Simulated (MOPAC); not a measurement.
**A workflow on CH2BFO (SMILES FC1BO1)**

Wanted: a structure relaxation (singlet CH2BFO, PM6-DH+), then the energy (doublet B, PM6-DH+), then the energy (triplet C, PM6-DH+), then the energy (doublet F, PM6-DH+), then a single-point energy (doublet H, PM6-DH+), then the energy (triplet O, PM6-DH+) of CH2BFO and its partners. 

Program for the calculation: MOPAC 23.2.5.

6 further runs of the same task are left out: 1 that didn't finish, 5 set aside as unsound or not needed.

### 1 Starting point

CH2BFO has 6 atoms, charge 0, and is taken as a singlet. SMILES: `FC1BO1`. The shape is that of a GFN2-xTB optimisation. The run starts from this shape.

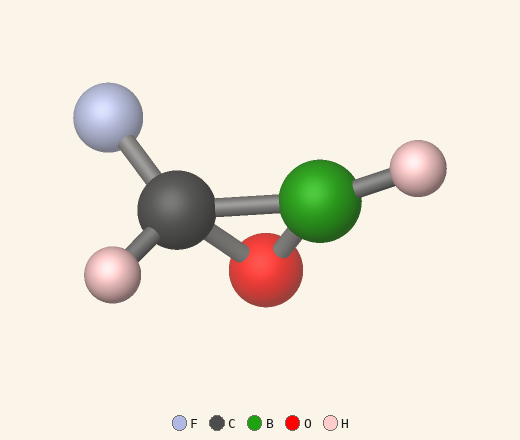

Viewed from a chosen angle; fluorine light blue, carbon dark grey, boron green, oxygen red, hydrogen pink.

### 2 A geometry optimisation at PM6-DH+ (run 1)

Input file mol.mop:

```
PM6-DH+ CYCLES=200 SINGLET GNORM=0.1 DISP AUX(PRECISION=6) THREADS=1
CH2BFO optimise
FC1BO1
F     -1.452950 1     0.008430 1    -0.905840 1
C     -0.171250 1    -0.260310 1    -0.516220 1
B      0.309700 1     0.132380 1     0.861320 1
O      0.552820 1     0.920210 1    -0.171890 1
H      0.308820 1    -0.879190 1    -1.266400 1
H      0.452870 1     0.078480 1     1.999040 1
```

Run with:

```sh
$ mopac mol.mop
```

mol.out:

```text
MOPAC v23.2.5
PM6-DH+ CALCULATION RESULTS
[...]
 *  GNORM      - EXIT WHEN GRADIENT NORM DROPS BELOW 0.100
[...]
           Empirical Formula: C H2 O F B  =     6 atoms
      MOLECULAR POINT GROUP   :   C1
[...]
 CYCLE:     1 TIME:   0.004 TIME LEFT:  2.00D  GRAD.:   170.292 HEAT: -65.74463
[...]
 CYCLE:    20 TIME:   0.000 TIME LEFT:  2.00D  GRAD.:     0.061 HEAT: -72.60837
[...]
     SCF FIELD WAS ACHIEVED
[...]
                              SUM =        -72.60837 KCAL/MOL = FINAL HEAT OF FORMATION
          TOTAL ENERGY            =       -966.87825 EV
          ELECTRONIC ENERGY       =      -2199.02635 EV
          CORE-CORE REPULSION     =       1232.14810 EV
          COSMO AREA              =         87.57 SQUARE ANGSTROMS
          COSMO VOLUME            =         70.62 CUBIC ANGSTROMS
          GRADIENT NORM           =          0.06138          =       0.02506 PER ATOM
          IONIZATION POTENTIAL    =         10.918001 EV
          HOMO LUMO ENERGIES (EV) =        -10.918  0.153
          NO. OF FILLED LEVELS    =         11
          MOLECULAR WEIGHT        =         59.8346         POINT GROUP:  C1
[...]
                             CARTESIAN COORDINATES
   1    F       -1.421165353     0.032067159    -0.872085965
   2    C       -0.180891464    -0.337961596    -0.538940605
   3    B        0.298006346     0.157427521     0.879668051
   4    O        0.548356065     0.957902136    -0.195711515
   5    H        0.308932949    -0.892987881    -1.330978302
   6    H        0.404125311     0.025511351     2.030326384
           Empirical Formula: C H2 O F B  =     6 atoms
      MOLECULAR POINT GROUP   :   C1
[...]
              NET ATOMIC CHARGES AND DIPOLE CONTRIBUTIONS
  ATOM NO.   TYPE          CHARGE      No. of ELECS.   s-Pop       p-Pop
    1          F          -0.172812        7.1728     1.96864     5.20417
    2          C           0.021846        3.9782     1.19794     2.78021
    3          B           0.258250        2.7418     1.06387     1.67788
    4          O          -0.385334        6.3853     1.84807     4.53726
    5          H           0.151350        0.8486     0.84865
    6          H           0.126700        0.8733     0.87330
 DIPOLE           X         Y         Z       TOTAL
 POINT-CHG.     0.986    -2.273     2.389     3.442
 HYBRID        -0.044     0.856    -1.007     1.322
 SUM            0.942    -1.418     1.382     2.192
[...]
 * JOB ENDED NORMALLY *
[...]
```

Run time: 0.06 s. Hardware: 1 thread of Arm Neoverse V2, shared host.

Steps, from the record of the run:

| step | energy from the first frame kept (eV) | largest force (eV/Å) |
| --- | --- | --- |
| 0 | 0.0000 | 4.5736 |
| 1 | -0.1159 | 4.4726 |
| 2 | -0.2016 | 1.5994 |
| 3 | -0.2376 | 1.7768 |
| 4 | -0.2674 | 1.0782 |
| 5 | -0.2882 | 0.6592 |
| 6 | -0.2930 | 0.2297 |
| 7 | -0.2949 | 0.1491 |
| 8 | -0.2957 | 0.1211 |
| 9 | -0.2963 | 0.0832 |
| 10 | -0.2967 | 0.0441 |
| 11 | -0.2970 | 0.0397 |
| 12 | -0.2971 | 0.0308 |
| 13 | -0.2973 | 0.0314 |
| 14 | -0.2974 | 0.0240 |
| 15 | -0.2975 | 0.0209 |
| 16 | -0.2976 | 0.0140 |
| 17 | -0.2976 | 0.0046 |
| 18 | -0.2976 | 0.0034 |
| 19 | -0.2976 | 0.0016 |

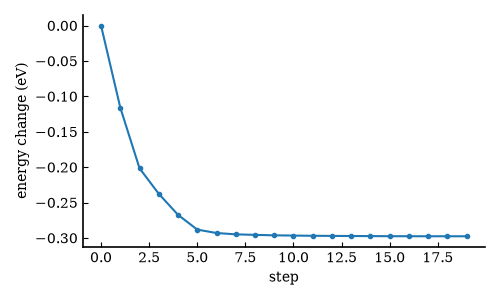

Energy along the run.

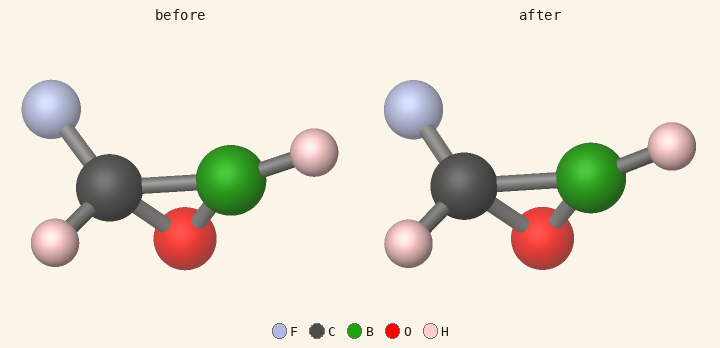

Before and after, at one scale.

After the run. Bond lengths: F1–C2 1.336 Å, C2–B3 1.577 Å, B3–O4 1.364 Å, C2–H5 1.084 Å, B3–H6 1.163 Å. Angles: F1–C2–B3 114.8°, C2–B3–O4 62.0°, F1–C2–H5 112.3°, B3–C2–H5 132.9°, C2–B3–H6 151.9°, O4–B3–H6 146.1°. A long bond or contact: C2–O4 1.526 Å.

### 3 The B atom: the energy at PM6-DH+ (run 2)

Input file calc.mop:

```
1SCF DISP PM6-DH+ AUX(PRECISION=6) T=10M THREADS=1
B

B      0.000000 1     0.000000 1     0.000000 1
```

Run the same way, it converges to -1.82044 Eh (log not shown).

### 4 The C atom: the energy at PM6-DH+ (run 3)

Input file calc.mop:

```
PM6-DH+ DISP 1SCF UHF TRIPLET AUX(PRECISION=6) THREADS=1
C energy

C      0.000000 1     0.000000 1     0.000000 1
```

Run the same way, it converges to -4.23358 Eh (log not shown).

### 5 The F atom: the energy at PM6-DH+ (run 4)

Input file job.mop:

```
pm6-dh+ disp 1scf aux(precision=6) t=10m threads=1


F      0.000000 1     0.000000 1     0.000000 1
```

Run the same way, it converges to -17.20447 Eh (log not shown).

### 6 The H atom: a single-point energy at PM6-DH+ (run 5)

Input file job.mop:

```
PM6-DH+ UHF DISP 1SCF AUX(PRECISION=9) THREADS=1
H

H      0.000000 +1     0.000000 +1     0.000000 +1
```

Run the same way, it converges to -0.41332 Eh (log not shown).

### 7 The O atom: a single-point energy at PM6-DH+ (run 6)

Input file input.mop:

```
PM6-DH+ TRIPLET UHF 1SCF DISP AUX(PRECISION=6) T=10M THREADS=1
O

O 0.000000 1 0.000000 1 0.000000 1
```

Run the same way, it converges to -10.55173 Eh (log not shown).

### 8 Outcome

| quantity | value |
| --- | --- |
| run 1, PM6-DH+: total energy at the end | -35.53212 Eh |
| run 1, PM6-DH+: dipole moment | 2.19 D |
| run 1, PM6-DH+: HOMO energy | -10.92 eV |
| run 1, PM6-DH+: LUMO energy | 0.15 eV |
| run 1, PM6-DH+: HOMO–LUMO gap | 11.07 eV |
| run 1, PM6-DH+: dispersion energy | -0.28 kJ/mol |
| run 1, PM6-DH+: heat of formation | -72.6 kcal/mol |
| B atom: total energy | -1.82044 Eh |
| B atom: dipole moment | 0.00 D |
| B atom: HOMO energy (over α and β) | -5.78 eV |
| B atom: LUMO energy (over α and β) | -0.09 eV |
| B atom: heat of formation | 135.7 kcal/mol |
| B atom: ⟨S²⟩ | 0.750 |
| C atom: total energy | -4.23358 Eh |
| C atom: dipole moment | 0.00 D |
| C atom: HOMO energy (over α and β) | -8.76 eV |
| C atom: LUMO energy (over α and β) | 0.08 eV |
| C atom: heat of formation | 170.9 kcal/mol |
| C atom: ⟨S²⟩ | 2.000 |
| F atom: total energy | -17.20447 Eh |
| F atom: dipole moment | 0.00 D |
| F atom: HOMO energy (over α and β) | -11.91 eV |
| F atom: heat of formation | 18.9 kcal/mol |
| F atom: ⟨S²⟩ | 0.750 |
| H atom: total energy | -0.41332 Eh |
| H atom: HOMO energy (over α and β) | -11.25 eV |

The optimisation (run 1, PM6-DH+) took 19 steps and changed the energy by -0.298 eV.
